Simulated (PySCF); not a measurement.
C2H4N2, SMILES `C=NC=N`.

Computed with PySCF, ωB97X/def2-TZVP, geometry: GFN2-xTB. No frequency check shows the geometry to be a minimum. Without diffuse functions Rydberg states are missing, so the states' numbers hold for this basis only.

The calculation's input:

```python
import numpy as np
from pyscf import gto, scf, dft, tdscf
from pyscf.scf import atom_ks, atom_hf
from scipy.linalg import block_diag

def solve(mol, dm0=None, hcore=None):
    mf = (dft.UKS if mol.spin else dft.RKS)(mol, xc='wb97x')
    mf.grids.level = 3
    mf = mf.density_fit(auxbasis='def2-universal-jkfit')
    mf.conv_tol, mf.max_cycle = 1e-8, 80
    if hcore is not None:
        mf.get_hcore = lambda *args: hcore
    mf.kernel(dm0)
    if not mf.converged:
        mf = mf.newton().run(mf.mo_coeff, mf.mo_occ, max_cycle=30)
    assert mf.converged, 'SCF not converged'
    return mf

mol = gto.M(atom='''
C     -1.67956     0.05582     0.00000
N     -0.53226    -0.45858     0.00000
C      0.58971     0.37145     0.00000
N      1.77131    -0.04138     0.00000
H     -1.86713     1.13626     0.00000
H     -2.54080    -0.59673     0.00000
H      0.42293     1.45386     0.00000
H      1.85070    -1.05734     0.00000
''', basis='def2-tzvp', charge=0, spin=0, verbose=4)
mf = solve(mol)
td = mf.TDDFT()
td.nstates, td.singlet, td.conv_tol = 4, True, 1e-5
td.kernel()
td.analyze()
x, y = np.array([p[0] for p in td.xy]), np.array([p[1] + 0 * p[0] for p in td.xy])
f, mu = td.oscillator_strength(), td.transition_dipole()
nto = [td.get_nto(state=i + 1, verbose=4) for i in range(len(td.e))]
# spherically averaged free atoms, for the promolecule
atm = atom_ks.get_atm_nrks(mol, xc='wb97x')
pro = block_diag(*[(atm[a[0]][2] * atm[a[0]][3]) @ atm[a[0]][2].T for a in mol._atom])
np.savez('result.npz', e=td.e, f=f, ok=td.converged, w=[n[0] for n in nto], nto=[n[1] for n in nto], x=x, y=y, c=mf.mo_coeff, occ=mf.mo_occ, eps=mf.mo_energy, pro=pro, mu=mu)
```

Run with:

```sh
OMP_NUM_THREADS=1 python input.py
```

The run took 16 min on 1 thread of Arm Neoverse V2, on a shared host, peak memory 0.86 GiB.

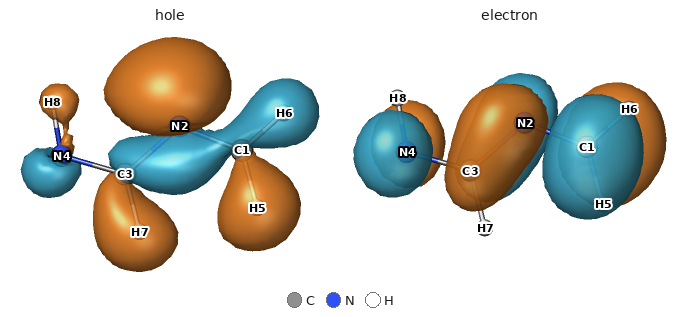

Leading natural transition orbital pair of S₁ (full linear response singlet states); the surfaces enclose about 85 % of each orbital's density.

Q: What kind of excitation is it, and where does it lie?

A: 4.39 eV (283 nm), f = 0.002 (very weak), n → π*; the leading pair carries 99 %; hole on N2 (57 %), C1 and C3 (11 % each) and H5 (6 %), electron on C1 (38 %), N2 (24 %) and N4 (14 %); their centroids lie 0.3 Å apart. In canonical orbitals it is mainly HOMO → LUMO (73 %). The HOMO–LUMO gap is 10.81 eV.
